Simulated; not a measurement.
# SrTl2 (001): surface energy and levels, part 2 of 2

Aim: for SrTl2, relax the bulk, then compute energy, relaxation and work function or band edges of the (001) face.

DFT PBEsol, scalar-relativistic, plane waves, PAW. The steps go on from the part before.

### 8 All atoms of the slab relaxed

Input file input.yaml:

```yaml
crystal:
  lattice:
    - [5.0960686266, 0.0, 0.0]
    - [-2.5480343133, 4.41332489, 0.0]
    - [0.0, 0.0, 29.6439394552]
  atoms:
    - { symbol: Sr, position: [0.0, 0.0, 0.2530028106] }
    - { symbol: Tl, position: [0.3333333333, 0.6666666667, 0.308457434] }
    - { symbol: Tl, position: [0.6666666667, 0.3333333333, 0.3349104377] }
    - { symbol: Sr, position: [0.0, 0.0, 0.3903650612] }
    - { symbol: Tl, position: [0.6666666667, 0.3333333333, 0.4458196846] }
    - { symbol: Tl, position: [0.3333333333, 0.6666666667, 0.4722726883] }
    - { symbol: Sr, position: [0.0, 0.0, 0.5277273117] }
    - { symbol: Tl, position: [0.3333333333, 0.6666666667, 0.5831819351] }
    - { symbol: Tl, position: [0.6666666667, 0.3333333333, 0.6096349388] }
    - { symbol: Sr, position: [0.0, 0.0, 0.6650895623] }
    - { symbol: Tl, position: [0.6666666667, 0.3333333333, 0.7205441857] }
    - { symbol: Tl, position: [0.3333333333, 0.6666666667, 0.7469971894] }
basis:
  ecutwfc: 420
kpoints:
  mp_grid: { grid: [9, 9, 1] }
hamiltonian:
  xc: pbesol
scf:
  occupations: { method: gaussian, width: 0.1 }
output:
  forces: true
  eigenvalues: true
  write_density: true
  write_potential: true
  elf: true
  volumetric_format: npy
relax:
  adjacent_minimum: "off"
  f_tol: 0.02
  max_steps: 60
efield:
  axis: 3
  dipole_correction: true
  ramp_width: 0.04
```

Launch:

```
$ dft run input.yaml --threads 4 --pin off --max-ram 10240MiB --backend cpu --events-out ev --progress --plain --runs-dir out
```

Output:

```text
Warning: RAYON_NUM_THREADS=4 ignored (pool sized by the plan → 4); use --threads N
Engine: dft, aarch64-unknown-linux-gnu
Pseudopotentials: kind: paw
Pseudopotential: Sr, paw, valence charge 10, recommended cutoff 420 eV (normal), Sr.paw
Pseudopotential: Tl, paw, valence charge 13, recommended cutoff 420 eV (normal), Tl.paw
Functional definition: PBEsol
  exchange = pbesol_x
  correlation = pbesol_c
Crystal: 12 atoms, lattice volume = 666.710 Å³
Basis set: ecut = 420 eV, 13125 PW (Γ), exchange–correlation on 72×72×400 points (8 copies of the dense FFT grid, shifted against one another)
Bands: 87, of which v1, the nominal top of the filled ones, is band 72 counted from 1 (71 counted from 0)
Symmetry: 6 space group operations
Space group: P3m1 (ITA 156), of the structure as read, at distance tolerance 8.7e-5 Å
k-points: 12 of 81 (time reversal used)
Non-local potential: Sr, projectors of the file, l = 0: 3, l = 1: 2, l = 2: 2
Non-local potential: Tl, projectors of the file, l = 0: 2, l = 1: 2, l = 2: 2, l = 3: 1
PAW form: soft (Blöchl's): semilocal exchange-correlation on the pseudo side does not see the compensation charge
PAW frozen core: Sr, regenerated for the run's functional, and the local potential with it (the file was generated under x = pbe(κ = 0.804, μ = 0.2195149727645171), c = pbe(β = 0.06672455060314922))
PAW frozen core: Tl, regenerated for the run's functional, and the local potential with it (the file was generated under x = pbe(κ = 0.804, μ = 0.2195149727645171), c = pbe(β = 0.06672455060314922))
PAW one-centre angular grid: Sr, 110 points (default); XC on 64 Gauss nodes
PAW one-centre angular grid: Tl, 590 points (default); XC on 64 Gauss nodes
Initial density: superposition of atomic densities (neutral atoms: chi_scale 0, normalization atom), corrected by the library's trained network
Initial wavefunctions: pseudopotential atomic-orbital guess
Functional: x = pbesol(κ = 0.804, μ = 0.12345679012345678), c = pbesol(β = 0.046)
SCF iter   1: F=—  HF=-104337.144662 eV  |F-HF|=—  |Δ(HF+E_count)|=         —  Δρ=2.47e-3  dr2=7.58e-1  ethr=1.77e-3  p=-0.124 e·Å  D=-3.36e-2 V/Å  ΔV_dip=1.00 eV  dr2_dipole=9.96e-2  V_vac-E_F(+/−)=3.89/2.90 eV  ⟨swp⟩=13.2  Hψ=6089  notcnv=0
efield: sawtooth ramp at fractional position 0.9800 (placed from the atoms, in the widest stretch of the axis that holds none; the zero of the levels goes with the place), width 0.0400; the density the first Hamiltonian is built on has a dipole p = -0.124 e·Å; the dipole correction subtracts the counter field D = -3.36e-2 V/Å, which shifts the + side's vacuum level by +1.00 eV against the − side's; the planar-averaged density in the ramp window peaks in size at 4.9e-5 e/Å³
preconditioner: auto → LDOS  [metal: Δε(μ)=0.048 eV  Ē_g=12.655 eV  σ=0.100 eV  W_gap=0.26  n_scr=108 (ndim 8)  ℏωp=16.8 eV  f_vac=0.401  D(μ)=4.90/eV (n_scr^D=10)  β→1.0]
SCF iter   2: F=—  HF=-104337.095022 eV  |F-HF|=—  |Δ(HF+E_count)|=   4.96e-2  Δρ=1.47e-3  dr2=6.61e-2  ethr=5.27e-4  p=-0.143 e·Å  D=-3.87e-2 V/Å  ΔV_dip=1.15 eV  dr2_dipole=3.56e-2  V_vac-E_F(+/−)=3.80/2.66 eV  ⟨swp⟩=2.8  Hψ=1330  notcnv=0  defer=71
SCF iter   3: F=—  HF=-104337.091257 eV  |F-HF|=—  |Δ(HF+E_count)|=   3.77e-3  Δρ=5.22e-4  dr2=6.35e-3  ethr=4.59e-5  p=-0.146 e·Å  D=-3.97e-2 V/Å  ΔV_dip=1.18 eV  dr2_dipole=1.11e-3  V_vac-E_F(+/−)=3.79/2.61 eV  ⟨swp⟩=2.0  Hψ=1787  notcnv=0  defer=71
SCF iter   4: F=—  HF=-104337.090111 eV  |F-HF|=—  |Δ(HF+E_count)|=   1.15e-3  Δρ=3.46e-4  dr2=3.41e-3  ethr=4.41e-6  p=-0.151 e·Å  D=-4.10e-2 V/Å  ΔV_dip=1.21 eV  dr2_dipole=2.23e-3  V_vac-E_F(+/−)=3.78/2.56 eV  ⟨swp⟩=2.0  Hψ=1861  notcnv=0  defer=57
SCF iter   5: F=—  HF=-104337.089701 eV  |F-HF|=—  |Δ(HF+E_count)|=   4.10e-4  Δρ=8.11e-5  dr2=1.93e-4  ethr=2.37e-6  p=-0.155 e·Å  D=-4.21e-2 V/Å  ΔV_dip=1.25 eV  dr2_dipole=1.37e-4  V_vac-E_F(+/−)=3.77/2.52 eV  ⟨swp⟩=2.0  Hψ=1612  notcnv=0  defer=57
SCF iter   6: F=—  HF=-104337.089696 eV  |F-HF|=—  |Δ(HF+E_count)|=   5.19e-6  Δρ=3.36e-5  dr2=2.23e-5  ethr=1.34e-7  p=-0.157 e·Å  D=-4.27e-2 V/Å  ΔV_dip=1.26 eV  dr2_dipole=9.79e-6  V_vac-E_F(+/−)=3.77/2.50 eV  ⟨swp⟩=2.0  Hψ=1618  notcnv=0  defer=57
SCF iter   7: F=-104337.089705 eV  HF=-104337.089705 eV  |F-HF|=4.91e-7  |Δ(HF+E_count)|=   9.20e-6  Δρ=1.65e-5  dr2=6.07e-6  ethr=6.94e-9  p=-0.158 e·Å  D=-4.30e-2 V/Å  ΔV_dip=1.27 eV  dr2_dipole=1.18e-6  V_vac-E_F(+/−)=3.77/2.49 eV  ⟨swp⟩=25.2  Hψ=13459  notcnv=0
WARN: efield: at this solve's end the planar-averaged density reaches 1.25e-5 e/Å³ inside the ramp window [0.9463, 0.0537] (bound 1e-5 e/Å³); the window's nearer edge stands 5.91 Å from this solve's nearest atom along the axis. Its work functions, free energy, forces, stress, dipole, levels and responses can be off, and this figure does not tell by how much. A short vacuum, a low `basis.ecutwfc` or `basis.ecutrho_ratio` and negative occupations (`scf.occupations.method`) can put density there. See the manual's quickstart, § The vacuum guard
SCF 1 converged in 7 iterations: F = -104337.089705 eV  dr2 = 6.07e-6
relax step   1: F+E_penalty+E_count = -104337.08970499 eV  Δ(F+E_penalty+E_count) = +0.000e0 eV  max|allowed force component| = 5.837e-1 eV/Å  Δτ_max = 0.0000 Å  (7 SCF iters, dr2 threshold 1.00e-5 eV, accepted)
[... 13 lines left out ...]
relax step   2: F+E_penalty+E_count = -104337.27048476 eV  Δ(F+E_penalty+E_count) = -1.808e-1 eV  max|allowed force component| = 3.519e-1 eV/Å  Δτ_max = 0.1950 Å  (6 SCF iters, dr2 threshold 2.13e-5 eV, accepted)
[... 11 lines left out ...]
relax step   3: F+E_penalty+E_count = -104337.33790778 eV  Δ(F+E_penalty+E_count) = -6.742e-2 eV  max|allowed force component| = 9.911e-2 eV/Å  Δτ_max = 0.1983 Å  (7 SCF iters, dr2 threshold 7.74e-6 eV, accepted)
[... 9 lines left out ...]
relax step   4: F+E_penalty+E_count = -104337.34804144 eV  Δ(F+E_penalty+E_count) = -1.013e-2 eV  max|allowed force component| = 2.961e-2 eV/Å  Δτ_max = 0.1302 Å  (6 SCF iters, dr2 threshold 7.79e-7 eV, accepted)
[... 9 lines left out ...]
relax step   5: F+E_penalty+E_count = -104337.34875905 eV  Δ(F+E_penalty+E_count) = -7.176e-4 eV  max|allowed force component| = 9.843e-3 eV/Å  Δτ_max = 0.0228 Å  (6 SCF iters, accepted)
WARN: The output density's exchange-correlation potential varies sharply where the density is thin. Do not read a vacuum level from v_tot or v_xc, or from such a field of the output density. On a cell that repeats whose density bears no net charge and no dipole along the vacuum's axis use v_es (v_loc + v_h of the components); under efield.dipole_correction with no amplitude use v_es + v_field, which holds any external_charges[].barrier, or the levels of the report's work_function block, which leave it out; under a non-zero efield.amplitude the vacuum is tilted and has no level; on a cell that repeats and bears such a dipole with no correction it is tilted too, and efield.dipole_correction with no amplitude gives each side of its ramp a level where efield: is served; in a cell that repeats whose density bears a net charge (total_charge, or a fill off its count) it is curved and has none; of a slab under crystal.periodic whose density bears no net charge use v_es, which has a level on each side, short of where the two are joined; of another it falls or rises all the way out and has none; of a slab beside external_charges read slab_vacuum_level instead, which it has where they leave it neutral. The grid or the basis barely resolves most such structure, and the values can differ between equally converged runs; as a rule a tighter scf.convergence.dr2_threshold does not remove it. Where the density itself ripples (under the LDA too) a higher basis.ecutwfc lessens it. The files hold the spikes' plane waves up to the density's cutoff. Files: v_tot_of_output_density and the like, and their columns of v_z.tsv (output.write_potential); v_xc_of_output_density and the like, and their columns of v_comp_z.tsv (output.write_potential_components). Measured: with its Gaussian average of σ = 0.25 Å subtracted twice, the exchange-correlation potential is over 0.1 eV at 2280 of the grid points where the equally averaged density (valence and model cores) is under 1e-3 e/Å³, and 0.837 eV at the most among them, at an averaged density of 1.3e-7 e/Å³. The input density's (outcome.potential() and, of a run that writes arrays, v_tot and v_xc) is over 0.1 eV, so measured, at 177 points of its own thin density, 0.299 eV at the most. See output.write_potential in the manual, Limitations
SCF converged after 6 iterations
Free energy (F): -104337.348759 eV
Harris-Foulkes:  -104337.348759 eV  (|F-HF|=1.27e-8)
Internal energy: -104337.332630 eV  (E = F + TS)
E sigma→0 (E₀):  -104337.340694 eV
Entropy (-TS):   -0.016130 eV (-1.344 meV/atom)
Fermi energy:    3.980677 eV
Dipole field:    D = -0.052439 V/Å  (p = -0.193211 e·Å, saw-weighted, corrected)
Work function:   Φ+ = 3.8797 eV   Φ− = 2.3251 eV
Levels:          The Fermi level and band energies are counted from a zero that moves with the ramp; work functions are not
--- Per-component energies (eV) ---
  E_band       = -1187.979798
  E_kinetic    = 3658.238551
  E_local      = -96729.725529  (includes V_loc(G=0)·N_el)
  E_nonlocal   = 3361.080981
  E_hartree    = 46336.824896
  E_xc         = -2514.023358
  E_vxc        = -1781.940936  (∫ρ·V_xc dr)
  E_paw        = -90728.095448  (= ΣΔE_a)
  E_vpaw       = -2372.430652  (= ΣTr[D̂ρ^β])
  E_aug_tail   = 0.000269  (compensation charges beyond the density's cutoff)
  E_efield     = 0.005066  (sawtooth field / dipole correction)
  E_vefield    = 3.120142  (∫n·V_field dr)
  E_ewald      = 32277.518433
  E_core_change = 0.843510  (= ΣΔE_core)
  E_smearing   = -0.016130  (= −TS)
  E_closure    = 0.000000  (closes the sum)
  Σ components = -104337.348759   (vs F -104337.348759, Δ=0.00e0)
--- Forces (eV/Å), atoms counted from 1 ---
  atom   1  Sr     0.00000000    -0.00000000    -0.00835839
  atom   2  Tl    -0.00000000     0.00000000    -0.00452707
  atom   3  Tl     0.00000000    -0.00000000     0.00784631
  atom   4  Sr    -0.00000000     0.00000000     0.00984082
  atom   5  Tl     0.00000000     0.00000000     0.00312407
  atom   6  Tl     0.00000000    -0.00000000    -0.00899007
  atom   7  Sr     0.00000000    -0.00000000    -0.00220646
  atom   8  Tl    -0.00000000    -0.00000000     0.00250134
  atom   9  Tl     0.00000000     0.00000000    -0.00559044
  atom  10  Sr     0.00000000     0.00000000     0.00129131
  atom  11  Tl     0.00000000     0.00000000     0.00645554
  atom  12  Tl     0.00000000    -0.00000000    -0.00141891
  max |Σ_I F_I| component: 3.20e-5 eV/Å
--- Band table (eV; the first three rows and the last of 12) ---
  k-point 0: bands = ["-32.5812", "-31.8189", "-31.7971", "-31.7687", "-14.6995", "-14.5696", "-14.5696", "-13.9665", "-13.8824", "-13.8769", "-13.8769", "-13.8521", "-13.8521", "-13.8469", "-13.8469", "-13.8242", "-8.1017", "-7.9020", "-7.9020", "-7.8916", "-7.8916", "-7.8186", "-7.8186", "-7.8040", "-7.8040", "-7.7538", "-7.7538", "-7.7308", "-7.7246", "-7.7246", "-7.6835", "-7.6835", "-7.6355", "-7.6217", "-7.6217", "-7.5536", "-7.5313", "-7.5313", "-7.4214", "-7.3854", "-7.3854", "-7.3647", "-7.2807", "-7.2807", "-7.2724", "-7.2587", "-7.2587", "-7.2309", "-7.2309", "-7.2145", "-7.1965", "-7.1965", "-7.1662", "-7.1662", "-7.1560", "-7.1560", "-5.1533", "-4.7854", "-4.2548", "-3.7821", "-0.7080", "0.1972", "1.3154", "1.9989", "2.7496", "3.1769", "3.1858", "3.1858", "3.5000", "3.5000", "3.5183", "4.0372", "4.0372", "4.3285", "4.7729", "4.8227", "4.8227", "5.3803", "5.3803", "5.6146", "5.6146", "5.7154", "5.9102", "5.9102", "6.3055", "6.5981", "6.7256"]
[... 3 lines left out ...]
--- Relaxed structure (5 steps of the walk, 5 accepted, 0 SCFs on fresh bases) ---
  F+E_penalty+E_count = -104337.34875905 eV   max|allowed force component| = 9.843e-3 eV/Å
  atoms:
    - { symbol: Sr, position: [-3.5042542728665698e-34, -6.473115293702142e-34, 0.2568082830527908] }
    - { symbol: Tl, position: [0.33333333333333337, 0.6666666666666667, 0.3021324642561506] }
    - { symbol: Tl, position: [0.6666666666666667, 0.33333333333333337, 0.33530539271712817] }
    - { symbol: Sr, position: [-3.0248775623686715e-34, -7.273163251350725e-35, 0.3914757426637498] }
    - { symbol: Tl, position: [0.6666666666666667, 0.33333333333333337, 0.44734703486740346] }
    - { symbol: Tl, position: [0.33333333333333337, 0.6666666666666667, 0.47421619822841] }
    - { symbol: Sr, position: [-5.182303716948494e-34, -1.0837013244512574e-33, 0.5291156789074316] }
    - { symbol: Tl, position: [0.33333333333333337, 0.6666666666666667, 0.5859359046494073] }
    - { symbol: Tl, position: [0.6666666666666667, 0.33333333333333337, 0.6139388078226031] }
    - { symbol: Sr, position: [3.6909554496993852e-34, 6.909505088783185e-34, 0.6674535929055676] }
    - { symbol: Tl, position: [0.6666666666666667, 0.33333333333333337, 0.7257064450047392] }
    - { symbol: Tl, position: [0.33333333333333337, 0.6666666666666667, 0.7285676943246188] }
```

It took 2.4 min on 4 threads of Arm Neoverse V1, shared host; peak memory 1.7 GiB.

The steps of the relaxation:

```
step  E - E(step 1) (eV/cell)  largest force component (eV/Å)
   1                   0.0000                          0.5837
   2                  -0.1808                          0.3519
   3                  -0.2482                          0.0991
   4                  -0.2583                          0.0296
   5                  -0.2591                          0.0098
```

Step 1 is the start.

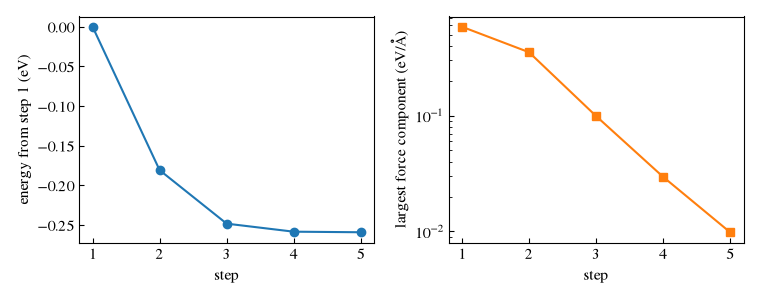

Energy and largest force along the relaxation.

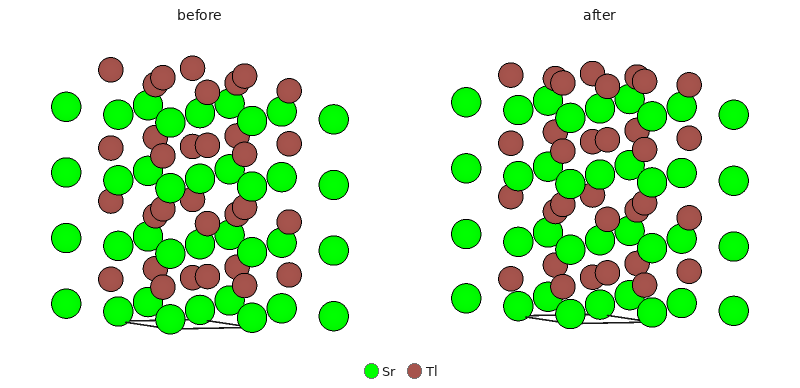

Before and after, at one scale.

This gives work function 3.88 eV (top face), 2.33 eV (bottom face); dipole along +c -0.193 e·Å per cell.

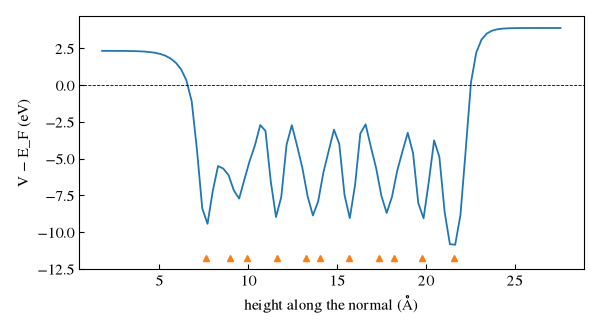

Plane-averaged electrostatic potential energy of an electron across the slab, counted from the Fermi level; triangles mark the atomic planes. The flat parts are the vacuum levels.

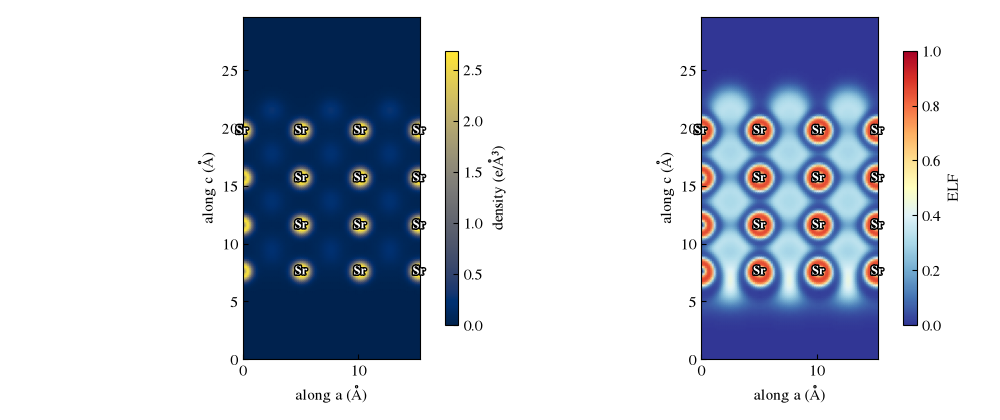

Density (left) and ELF (right) in a lattice plane of the grid's cell (edges 5.10 and 29.64 Å, at 0.000 of the third edge), which holds Sr. Only atoms in the plane are labelled. Both are smooth fields of the valence electrons: close to the nuclei they are not physical.

Outside the cores ELF peaks at 0.68 outside the outer layer, 2.6 Å from Tl.

### 9 Changing settings: n_extra_bands 1

Input file input.yaml:

```yaml
crystal:
  lattice:
    - [5.0960686266, 0.0, 0.0]
    - [-2.5480343133, 4.41332489, 0.0]
    - [0.0, 0.0, 29.6439394552]
  atoms:
    - { symbol: Sr, position: [0.0, 0.0, 0.2568082831] }
    - { symbol: Tl, position: [0.3333333333, 0.6666666667, 0.3021324643] }
    - { symbol: Tl, position: [0.6666666667, 0.3333333333, 0.3353053927] }
    - { symbol: Sr, position: [0.0, 0.0, 0.3914757427] }
    - { symbol: Tl, position: [0.6666666667, 0.3333333333, 0.4473470349] }
    - { symbol: Tl, position: [0.3333333333, 0.6666666667, 0.4742161982] }
    - { symbol: Sr, position: [0.0, 0.0, 0.5291156789] }
    - { symbol: Tl, position: [0.3333333333, 0.6666666667, 0.5859359046] }
    - { symbol: Tl, position: [0.6666666667, 0.3333333333, 0.6139388078] }
    - { symbol: Sr, position: [0.0, 0.0, 0.6674535929] }
    - { symbol: Tl, position: [0.6666666667, 0.3333333333, 0.725706445] }
    - { symbol: Tl, position: [0.3333333333, 0.6666666667, 0.7285676943] }
basis:
  ecutwfc: 420
kpoints:
  mp_grid: { grid: [9, 9, 1] }
hamiltonian:
  xc: pbesol
scf:
  occupations: { method: gaussian, width: 0.1 }
  n_extra_bands: 1
output:
  forces: true
  eigenvalues: true
efield:
  axis: 3
  dipole_correction: true
  ramp_width: 0.04
```

Launch:

```
$ dft run input.yaml --threads 4 --pin off --max-ram 10240MiB --backend cpu --events-out ev --progress --plain --runs-dir out
```

Output, shortened:

```text
Warning: RAYON_NUM_THREADS=4 ignored (pool sized by the plan → 4); use --threads N
scf.n_extra_bands = 1 over 72 filled bands (N_el = 144.0): the run solves 73 bands
[...]
[... 4 set-up lines as earlier in the session ...]
[...]
Crystal: 12 atoms, lattice volume = 666.710 Å³
Basis set: ecut = 420 eV, 13125 PW (Γ), exchange–correlation on 72×72×400 points (8 copies of the dense FFT grid, shifted against one another)
Bands: 73, of which v1, the nominal top of the filled ones, is band 72 counted from 1 (71 counted from 0)
[... 2 set-up lines as earlier in the session ...]
k-points: 12 of 81 (time reversal used)
[...]
SCF converged after 9 iterations
Free energy (F): -104337.348748 eV
[...]
E sigma→0 (E₀):  -104337.340748 eV
Entropy (-TS):   -0.015999 eV (-1.333 meV/atom)
Fermi energy:    3.983681 eV
Dipole field:    D = -0.052442 V/Å  (p = -0.193221 e·Å, saw-weighted, corrected)
Work function:   Φ+ = 3.8799 eV   Φ− = 2.3253 eV
Levels:          The Fermi level and band energies are counted from a zero that moves with the ramp; work functions are not
[...]
--- Forces (eV/Å), atoms counted from 1 ---
  atom   1  Sr     0.00000000    -0.00000000    -0.00838413
  atom   2  Tl     0.00000000     0.00000000    -0.00468905
  atom   3  Tl     0.00000000    -0.00000000     0.00801484
  atom   4  Sr     0.00000000     0.00000000     0.00992939
  atom   5  Tl     0.00000000     0.00000000     0.00292031
  atom   6  Tl    -0.00000000    -0.00000000    -0.00888874
  atom   7  Sr     0.00000000    -0.00000000    -0.00226154
  atom   8  Tl     0.00000000    -0.00000000     0.00243161
[...]
--- Band table (eV; the first three rows and the last of 12) ---
[...]
```

Run time: 25 s. Hardware: 4 threads of Arm Neoverse V1, shared host; peak memory 1.6 GiB.

```
    run     ending  energy change  gap (eV)  force (eV/Å)  cycles     time
 step 8  converged              0      0.00          0.01       -  2.4 min
variant  converged   0.0 meV/atom      0.00          0.01       9     25 s
```

Same state: the changed band count leaves the energy within 0.5 meV/atom.

### 10 What the (001) slab gives

The surface energy is (E_slab − N·E_bulk) / 2A, with N = 12 atoms and A = 22.49 Å².

|  | as cut | relaxed |
| --- | --- | --- |
| surface energy, mean of both faces | 0.72 J/m² | 0.62 J/m² |
| work function | 3.77 eV (top face), 2.48 eV (bottom face) | 3.88 eV (top face), 2.33 eV (bottom face) |
| dipole along +c (e·Å/cell) | -0.160 | -0.193 |

Spacings of the planes, from the bottom up:

```
plane  atoms  spacing to the next, as cut (Å)  relaxed (Å)  change (%)  rumpling (Å)
    1     Sr                            1.644        1.344       -18.3         0.000
    2     Tl                            0.784        0.983       +25.4         0.000
    3     Tl                            1.644        1.665        +1.3         0.000
    4     Sr                            1.644        1.656        +0.8         0.000
    5     Tl                            0.784        0.797        +1.6         0.000
    6     Tl                            1.644        1.627        -1.0         0.000
    7     Sr                            1.644        1.684        +2.5         0.000
    8     Tl                            0.784        0.830        +5.9         0.000
    9     Tl                            1.644        1.586        -3.5         0.000
   10     Sr                            1.644        1.727        +5.0         0.000
   11     Tl                            0.784        0.085       -89.2         0.000
   12     Tl                                                                   0.000
```

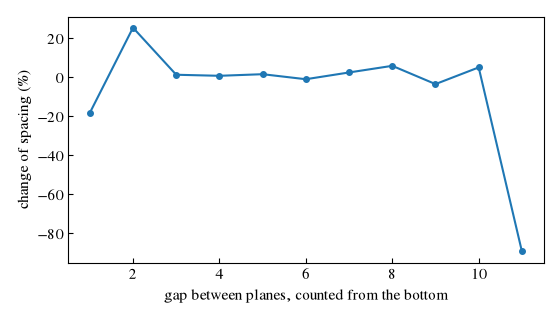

Change of each interlayer spacing on relaxation.

### 11 Summary of results

What follows sums up all 2 parts. Changes of volume or cell count from the first structure of part 1.

| quantity | value |
| --- | --- |
| bulk: relaxed cell | a = 5.096 Å, b = 5.096 Å, c = 8.144 Å, α = 90.00°, β = 90.00°, γ = 120.00° |
| bulk: space group (0.01 Å) | P6_3/mmc (No. 194) |
| bulk: volume | 30.53 Å³/atom |
| bulk: formation energy (elements from runs with the same settings, not shown) | -0.40 eV/atom |
| surface energy, (001), cut with Tl on top | 0.62 J/m² |
| work function, (001), cut with Tl on top | 3.88 eV (top face), 2.33 eV (bottom face) |

In words: The bulk's volume hardly moved (-0.0 %). The outermost spacing of (001) contracts by 89.2 %, and relaxation gains 0.094 J/m² a face. In some runs the vacuum holds more charge than the dipole correction wants, so vacuum levels can be off. The runs treat Tl without spin-orbit coupling.
